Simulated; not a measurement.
# C2H4Cl radical: an energy map over angle C2–C1–H5 and angle H6–C1–H5

Aim: map the energy of C2H4Cl, SMILES C[CH]Cl, spin multiplicity 2 over two coordinates, and find its wells, ridges and stiffness.

Method: UKS PBE0-D4/def2-TZVP; program: unnamed code.

### Step 1. Where the work starts

7 atoms, charge 0, spin multiplicity 2.

Atoms are counted from 1 here; the program's logs count them from 0.

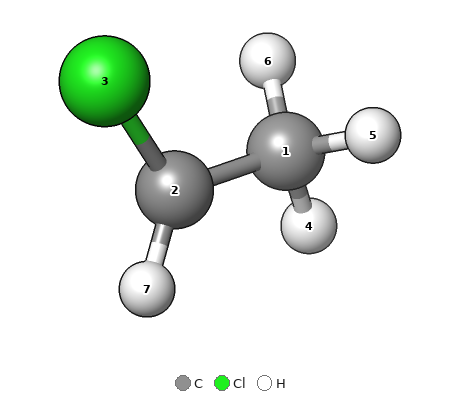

As it starts; carbon grey, chlorine green, hydrogen white; atoms are numbered from 1 in the order of the file.

Coordinates:

```xyz
7
charge 0, multiplicity 2
C    -0.5284    0.3188   -0.1182
C     0.6244   -0.5853    0.1122
Cl    1.4915   -0.4958    1.6013
H    -1.0734    0.0207   -1.0367
H    -0.2222    1.3864   -0.2442
H    -1.2397    0.2951    0.7357
H     1.1446   -1.1348   -0.6859
```

This geometry comes from a loose relaxation at PBE in a small basis, which is not shown.

### Step 2. The minimum at this level

File input.yaml:

```yaml
crystal:
  periodic: [false, false, false]
  atoms:
    - { symbol: C, position_ang: [-0.528446, 0.318839, -0.118184] }
    - { symbol: C, position_ang: [0.624366, -0.585261, 0.112171] }
    - { symbol: Cl, position_ang: [1.491488, -0.495845, 1.60127] }
    - { symbol: H, position_ang: [-1.073354, 0.020696, -1.036734] }
    - { symbol: H, position_ang: [-0.222201, 1.386373, -0.244247] }
    - { symbol: H, position_ang: [-1.239655, 0.295134, 0.735733] }
    - { symbol: H, position_ang: [1.144612, -1.134846, -0.685859] }
magnetization:
  spin_polarized: true
  initial_magnetization: 1
basis:
  gaussian: { orbitals: def2-TZVP }
hamiltonian:
  xc: pbe0
  dispersion: d4
output:
  forces: true
relax:
  f_tol: 0.003
  max_steps: 120
```

On the command line:

```bash
> dft run input.yaml --threads 1 --pin off --max-ram 2560MiB --backend cpu --events-out ev --progress --plain --runs-dir out
```

Output (excerpt; [...] marks lines left out):

```text
Warning: RAYON_NUM_THREADS=1 ignored (pool sized by the plan → 1); use --threads N
[...]
Functional definition: PBE0
[...]
804 factors; their error is unknown
[...]
mean field -14654.85930478 eV, -538.5561460302 hartree, gradient 2.5e-5 eV, S^2 0.755884; 0 other end points of the search recorded, 0 dependent functions left out
[...]
reference -14654.85933042 eV, -538.5561469725 hartree; 17, 16 occupied and 106, 107 virtual orbitals, 804 factors
relax step   1: F+E_penalty+E_count = -14654.94312098 eV  Δ(F+E_penalty+E_count) = +0.000e0 eV  max|allowed force component| = 5.604e-1 eV/Å  Δτ_max = 0.0000 Å  (30 SCF iters, accepted)
[...]
relax step   5: F+E_penalty+E_count = -14654.97354803 eV  Δ(F+E_penalty+E_count) = -1.803e-4 eV  max|allowed force component| = 9.284e-3 eV/Å  Δτ_max = 0.0067 Å  (34 SCF iters, accepted)
[...]
relax step   6: F+E_penalty+E_count = -14654.97355863 eV  Δ(F+E_penalty+E_count) = -1.060e-5 eV  max|allowed force component| = 2.281e-3 eV/Å  Δτ_max = 0.0017 Å  (25 SCF iters, accepted)
804 factors; their error is unknown
[...]
mean field -14654.88935495 eV, -538.5572503536 hartree, gradient 2.2e-5 eV, S^2 0.755680; 1 other end points of the search recorded, 0 dependent functions left out
[...]
reference -14654.88938045 eV, -538.5572512907 hartree; 17, 16 occupied and 106, 107 virtual orbitals, 804 factors
Total energy: -14654.97358413 eV, -538.5603457189 hartree
Atom 0 at    -0.526917     0.317369    -0.116044 Å, force     0.001709     0.000425     0.001580 eV/Å
Atom 1 at     0.619230    -0.581299     0.112392 Å, force     0.001753    -0.002281    -0.000927 eV/Å
Atom 2 at     1.483334    -0.477957     1.576260 Å, force    -0.000822     0.000882     0.000212 eV/Å
Atom 3 at    -1.053621     0.027606    -1.027593 Å, force    -0.000782     0.000464     0.000674 eV/Å
Atom 4 at    -0.213689     1.364879    -0.228010 Å, force    -0.000621     0.000665    -0.000389 eV/Å
Atom 5 at    -1.232813     0.283610     0.719183 Å, force    -0.000605    -0.000307    -0.001125 eV/Å
Atom 6 at     1.121286    -1.129117    -0.672037 Å, force    -0.000632     0.000152    -0.000025 eV/Å
Dipole moment:    -0.166527     0.062257    -0.255103 e Å
```

It took 59 s on 1 thread of Arm Neoverse N1, shared host; peak memory 0.23 GiB.

Along the way:

```csv
step,energy from step 1 (eV),largest force component (eV/Å)
1,0.0000,0.5604
2,-0.0267,0.2469
3,-0.0302,0.0906
4,-0.0302,0.0347
5,-0.0304,0.0093
6,-0.0304,0.0023
```

Distances of close pairs at the start and the end, largest changes first:

```csv
bond,before (Å),after (Å),change (Å)
C2–Cl3,1.725,1.703,-0.022
C2–H7,1.100,1.081,-0.019
C1–H5,1.118,1.099,-0.019
C1–H6,1.112,1.094,-0.017
C1–H4,1.109,1.092,-0.017
C1–C2,1.483,1.474,-0.009
```

### Step 3. Plan of the scan

- angle C2–C1–H5: 15 values from 67.0 to 157.0 °
- angle H6–C1–H5: 15 values from 61.9 to 151.9 °

Nothing else is relaxed (all other coordinates rigid). Energies count from the relaxed molecule at the same level.

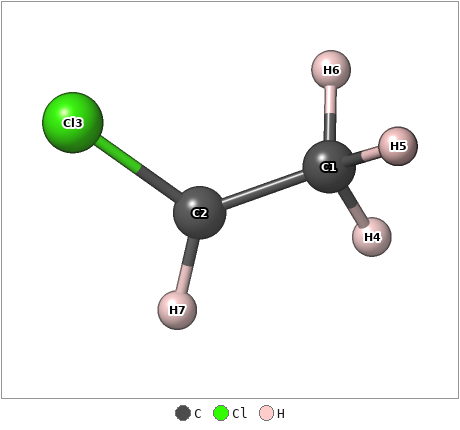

The geometry at angle C2–C1–H5 = 144.2°, angle H6–C1–H5 = 94.1°.

Of the runs on the grid, 3 are shown in the steps below; the others differ only in the two coordinates.

### Step 4. The run at angle C2–C1–H5 = 112.0°, angle H6–C1–H5 = 106.9°

File input.yaml:

```yaml
crystal:
  periodic: [false, false, false]
  atoms:
    - { symbol: C, position_ang: [-0.526917, 0.317369, -0.116044] }
    - { symbol: C, position_ang: [0.619818, -0.58056, 0.112347] }
    - { symbol: Cl, position_ang: [1.483982, -0.476585, 1.576135] }
    - { symbol: H, position_ang: [-1.053621, 0.027606, -1.027593] }
    - { symbol: H, position_ang: [-0.213689, 1.364879, -0.22801] }
    - { symbol: H, position_ang: [-1.232772, 0.28401, 0.719234] }
    - { symbol: H, position_ang: [1.122154, -1.128107, -0.672092] }
magnetization:
  spin_polarized: true
  initial_magnetization: 1
basis:
  gaussian: { orbitals: def2-TZVP }
hamiltonian:
  xc: pbe0
  dispersion: d4
output:
  forces: true
```

On the command line:

```bash
> dft run input.yaml --threads 1 --pin off --max-ram 2560MiB --backend cpu --events-out ev --progress --plain --runs-dir out
```

Output (excerpt; [...] marks lines left out):

```text
Warning: RAYON_NUM_THREADS=1 ignored (pool sized by the plan → 1); use --threads N
[...]
Functional definition: PBE0
[...]
804 factors; their error is unknown
[...]
mean field -14654.88935276 eV, -538.5572502733 hartree, gradient 2.4e-5 eV, S^2 0.755680; 0 other end points of the search recorded, 0 dependent functions left out
[...]
reference -14654.88937827 eV, -538.5572512106 hartree; 17, 16 occupied and 106, 107 virtual orbitals, 804 factors
Total energy: -14654.97358213 eV, -538.5603456455 hartree
Atom 0 at    -0.526917     0.317369    -0.116044 Å, force     0.003877     0.004517     0.001719 eV/Å
Atom 1 at     0.619818    -0.580560     0.112347 Å, force    -0.000116    -0.004399    -0.000234 eV/Å
Atom 2 at     1.483982    -0.476585     1.576135 Å, force    -0.000953     0.001000     0.000078 eV/Å
Atom 3 at    -1.053621     0.027606    -1.027593 Å, force    -0.000267    -0.000295     0.001137 eV/Å
Atom 4 at    -0.213689     1.364879    -0.228010 Å, force    -0.001865     0.001853    -0.001666 eV/Å
Atom 5 at    -1.232772     0.284010     0.719234 Å, force     0.000115    -0.002903    -0.000971 eV/Å
Atom 6 at     1.122154    -1.128107    -0.672092 Å, force    -0.000792     0.000227    -0.000064 eV/Å
Dipole moment:    -0.166574     0.062200    -0.255089 e Å
```

Wall time 8.6 s (1 thread of Arm Neoverse N1, shared host); peak memory 0.23 GiB.

Energy on the map's scale: 0 kJ/mol.

### Step 5. Point angle C2–C1–H5 = 144.2°, angle H6–C1–H5 = 94.1°

File input.yaml:

```yaml
crystal:
  periodic: [false, false, false]
  atoms:
    - { symbol: C, position_ang: [-0.526917, 0.317369, -0.116044] }
    - { symbol: C, position_ang: [-0.044921, -1.056688, 0.114365] }
    - { symbol: Cl, position_ang: [0.617619, -1.466916, 1.628637] }
    - { symbol: H, position_ang: [-1.053621, 0.027606, -1.027593] }
    - { symbol: H, position_ang: [-0.213689, 1.364879, -0.22801] }
    - { symbol: H, position_ang: [-1.190544, 0.524046, 0.728892] }
    - { symbol: H, position_ang: [0.160547, -1.763858, -0.676323] }
magnetization:
  spin_polarized: true
  initial_magnetization: 1
basis:
  gaussian: { orbitals: def2-TZVP }
hamiltonian:
  xc: pbe0
  dispersion: d4
output:
  forces: true
```

On the command line:

```bash
> dft run input.yaml --threads 1 --pin off --max-ram 2560MiB --backend cpu --events-out ev --progress --plain --runs-dir out
```

Output (excerpt; [...] marks lines left out):

```text
Warning: RAYON_NUM_THREADS=1 ignored (pool sized by the plan → 1); use --threads N
[...]
Functional definition: PBE0
[...]
804 factors; their error is unknown
[...]
mean field -14654.03546604 eV, -538.5258705148 hartree, gradient 3.1e-5 eV, S^2 0.755816; 0 other end points of the search recorded, 0 dependent functions left out
[...]
reference -14654.03549192 eV, -538.5258714659 hartree; 17, 16 occupied and 106, 107 virtual orbitals, 804 factors
Total energy: -14654.11945146 eV, -538.5289569224 hartree
Atom 0 at    -0.526917     0.317369    -0.116044 Å, force    -1.894869    -0.828611    -0.119912 eV/Å
Atom 1 at    -0.044921    -1.056688     0.114365 Å, force     1.604971     0.859151     0.618399 eV/Å
Atom 2 at     0.617619    -1.466916     1.628637 Å, force     0.128294    -0.230971     0.197170 eV/Å
Atom 3 at    -1.053621     0.027606    -1.027593 Å, force    -0.938651     1.077910    -0.162906 eV/Å
Atom 4 at    -0.213689     1.364879    -0.228010 Å, force     1.914401    -0.601040    -0.358938 eV/Å
Atom 5 at    -1.190544     0.524046     0.728892 Å, force    -0.824223    -0.331642    -0.114892 eV/Å
Atom 6 at     0.160547    -1.763858    -0.676323 Å, force     0.010078     0.055202    -0.058920 eV/Å
Dipole moment:    -0.117919     0.152458    -0.258970 e Å
```

It took 8.5 s on 1 thread of Arm Neoverse N1, shared host; peak memory 0.22 GiB.

That is 82 kJ/mol from the zero.

### Step 6. The run at angle C2–C1–H5 = 73.5°, angle H6–C1–H5 = 61.9°

File input.yaml:

```yaml
crystal:
  periodic: [false, false, false]
  atoms:
    - { symbol: C, position_ang: [-0.526917, 0.317369, -0.116044] }
    - { symbol: C, position_ang: [0.941042, 0.332202, 0.019302] }
    - { symbol: Cl, position_ang: [1.647073, 1.068439, 1.383025] }
    - { symbol: H, position_ang: [-1.053621, 0.027606, -1.027593] }
    - { symbol: H, position_ang: [-0.213689, 1.364879, -0.22801] }
    - { symbol: H, position_ang: [-0.947239, 1.057249, 0.571662] }
    - { symbol: H, position_ang: [1.62347, 0.141338, -0.796392] }
magnetization:
  spin_polarized: true
  initial_magnetization: 1
basis:
  gaussian: { orbitals: def2-TZVP }
hamiltonian:
  xc: pbe0
  dispersion: d4
output:
  forces: true
```

On the command line:

```bash
> dft run input.yaml --threads 1 --pin off --max-ram 2560MiB --backend cpu --events-out ev --progress --plain --runs-dir out
```

Output (excerpt; [...] marks lines left out):

```text
Warning: RAYON_NUM_THREADS=1 ignored (pool sized by the plan → 1); use --threads N
[...]
Functional definition: PBE0
[...]
804 factors; their error is unknown
[...]
mean field -14652.16883244 eV, -538.4572729954 hartree, gradient 1.8e-5 eV, S^2 0.755621; 0 other end points of the search recorded, 0 dependent functions left out
[...]
reference -14652.16885696 eV, -538.4572738965 hartree; 17, 16 occupied and 106, 107 virtual orbitals, 804 factors
Total energy: -14652.25438526 eV, -538.4604170035 hartree
Atom 0 at    -0.526917     0.317369    -0.116044 Å, force     0.801698     1.913645     0.154798 eV/Å
Atom 1 at     0.941042     0.332202     0.019302 Å, force     1.093566    -2.067943     0.192178 eV/Å
Atom 2 at     1.647073     1.068439     1.383025 Å, force    -0.035587     0.042205     0.127700 eV/Å
Atom 3 at    -1.053621     0.027606    -1.027593 Å, force     0.247425    -0.056755     0.488266 eV/Å
Atom 4 at    -0.213689     1.364879    -0.228010 Å, force    -0.183128     1.897017    -2.667756 eV/Å
Atom 5 at    -0.947239     1.057249     0.571662 Å, force    -1.819968    -1.724724     1.720991 eV/Å
Atom 6 at     1.623470     0.141338    -0.796392 Å, force    -0.104007    -0.003445    -0.016176 eV/Å
Dipole moment:    -0.199512     0.138170    -0.327418 e Å
```

Wall time 8.8 s (1 thread of Arm Neoverse N1, shared host); peak memory 0.23 GiB.

Energy on the map's scale: 262 kJ/mol.

### Step 7. All points together

225 points were computed. Energies in kJ/mol, from the relaxed molecule at the same level:

```tsv
angle H6–C1–H5 (°) ↓, angle C2–C1–H5 (°) →	67.0	73.5	79.9	86.3	92.8	99.2	105.6	112.0	118.5	124.9	131.3	137.8	144.2	150.6	157.0
151.9	254	218	188	165	149	143	145	155	174	199	231	269	312	367	444
145.5	230	192	159	134	117	108	107	116	132	157	188	227	272	324	386
139.1	209	170	136	108	89	78	75	81	96	118	148	186	231	282	340
132.6	193	152	116	88	66	53	48	52	64	84	111	147	190	240	296
126.2	181	139	102	72	49	35	28	29	39	56	81	114	154	202	255
119.8	173	130	93	62	38	22	14	13	20	35	57	87	124	168	219
113.3	169	126	89	57	32	15	5	3	8	21	40	68	101	142	189
106.9	170	127	90	58	32	14	4	0	4	14	31	56	87	124	168
100.5	175	133	95	63	38	19	8	3	6	14	30	52	80	115	155
94.1	184	143	106	75	49	30	18	13	14	22	36	56	82	114	152
87.6	198	158	122	91	66	47	35	30	30	37	50	69	93	123	158
81.2	215	177	143	113	88	70	58	52	53	59	71	89	111	140	173
74.8	238	201	168	139	115	98	87	81	82	88	99	116	138	165	196
68.3	265	230	198	170	148	132	121	117	118	124	136	152	174	199	229
61.9	296	262	232	206	185	170	161	158	160	167	179	196	217	242	271
```

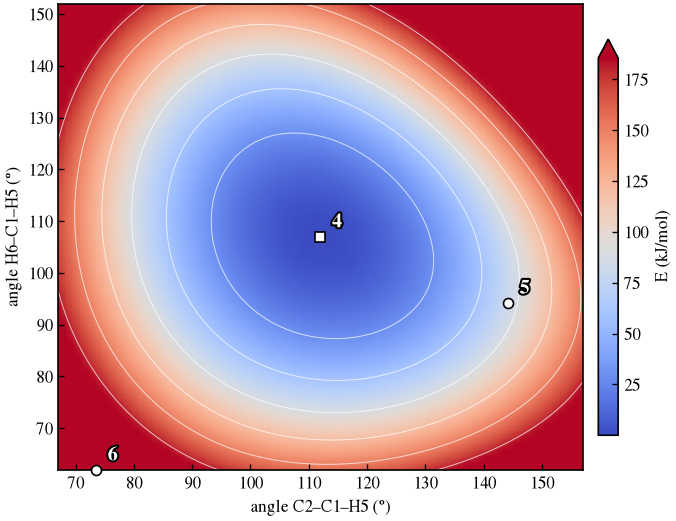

The map; numbers mark the steps of this session that print a point's run. The picture shows a smooth colour map, one colour for all values above the top of the scale.

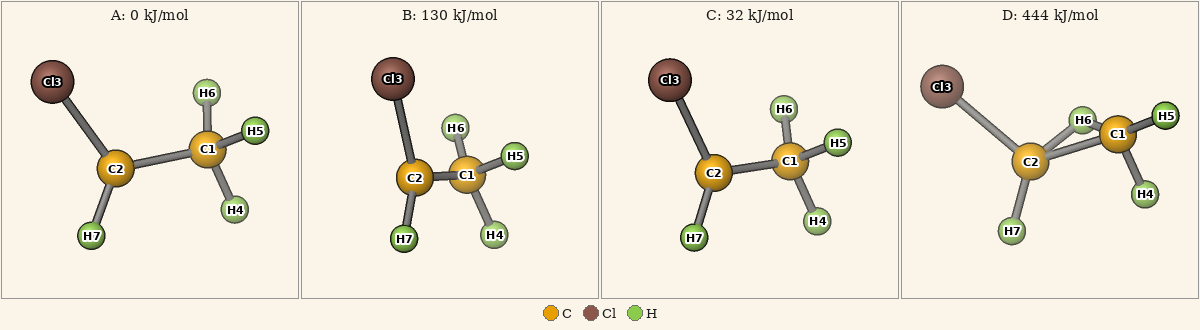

Structures on the grid, at one scale: A at angle C2–C1–H5 = 112.0°, angle H6–C1–H5 = 106.9°; B at angle C2–C1–H5 = 73.5°, angle H6–C1–H5 = 119.8°; C at angle C2–C1–H5 = 92.8°, angle H6–C1–H5 = 113.3°; D at angle C2–C1–H5 = 157.0°, angle H6–C1–H5 = 151.9°.

On the same grid, largest force on an atom (eV/Å):

```tsv
angle H6–C1–H5 (°) ↓, angle C2–C1–H5 (°) →	67.0	73.5	79.9	86.3	92.8	99.2	105.6	112.0	118.5	124.9	131.3	137.8	144.2	150.6	157.0
151.9	3.8	3.7	3.4	3.1	3.0	3.2	3.4	3.6	3.8	3.9	3.9	4.2	4.8	6.3	8.8
145.5	3.8	3.6	3.3	3.0	2.6	2.8	3.0	3.2	3.4	3.6	3.7	3.9	4.2	4.8	6.1
139.1	3.7	3.5	3.2	2.8	2.4	2.3	2.5	2.7	3.0	3.2	3.4	3.7	3.9	4.2	4.7
132.6	3.6	3.4	3.0	2.6	2.2	1.8	2.0	2.2	2.4	2.7	3.0	3.3	3.5	3.8	4.1
126.2	3.6	3.2	2.9	2.4	2.0	1.6	1.5	1.7	1.9	2.3	2.7	3.0	3.3	3.4	3.7
119.8	3.5	3.1	2.7	2.2	1.8	1.3	1.0	1.1	1.5	1.9	2.4	2.8	3.1	3.4	3.5
113.3	3.4	3.0	2.5	2.1	1.6	1.1	0.7	0.5	1.0	1.5	2.1	2.5	2.9	3.2	3.4
106.9	3.3	2.9	2.5	2.0	1.5	1.0	0.5	0.0	0.6	1.1	1.7	2.2	2.7	3.0	3.3
100.5	3.2	2.8	2.4	2.1	1.9	1.5	1.0	0.6	0.7	1.0	1.3	1.9	2.4	2.8	3.1
94.1	3.1	2.8	2.6	2.5	2.2	1.8	1.4	1.1	1.0	1.3	1.6	1.8	2.1	2.5	2.8
87.6	3.0	2.7	2.8	2.7	2.5	2.1	1.7	1.7	1.6	1.7	1.9	2.2	2.4	2.6	2.7
81.2	3.0	2.7	2.9	2.9	2.7	2.3	2.2	2.2	2.2	2.2	2.4	2.6	2.8	2.9	3.1
74.8	3.1	2.8	2.9	2.9	2.7	2.6	2.7	2.7	2.8	2.8	2.8	3.0	3.2	3.4	3.5
68.3	3.2	3.0	2.9	2.9	3.0	3.1	3.2	3.3	3.3	3.4	3.4	3.6	3.7	3.8	3.9
61.9	3.5	3.3	3.2	3.3	3.4	3.5	3.6	3.8	3.9	3.9	4.0	4.2	4.3	4.4	4.5
```

### Step 8. Outcome

| quantity | value |
| --- | --- |
| lowest point | angle C2–C1–H5 = 112.0°, angle H6–C1–H5 = 106.9°, 0 kJ/mol |
| highest computed point | angle C2–C1–H5 = 157.0°, angle H6–C1–H5 = 151.9°, 444 kJ/mol above the lowest |
| largest force on an atom (eV/Å) | 0.0 at angle C2–C1–H5 = 112.0°, angle H6–C1–H5 = 106.9° to 8.8 at angle C2–C1–H5 = 157.0°, angle H6–C1–H5 = 151.9°; 0.0 at the lowest point |
| time for the whole task | 34 min on 1 thread, shared host |

The lowest computed point is at angle C2–C1–H5 = 112.0°, angle H6–C1–H5 = 106.9°, 0 kJ/mol from the relaxed molecule at the same level. The grid shows no well of another kind. The highest computed point, angle C2–C1–H5 = 157.0°, angle H6–C1–H5 = 151.9°, lies 444 kJ/mol above the lowest. Round the minimum the valley is somewhat tilted: raising angle C2–C1–H5 shifts the best value of angle H6–C1–H5 downwards (coupling k₁₂/√(k₁₁k₂₂) about 0.2).
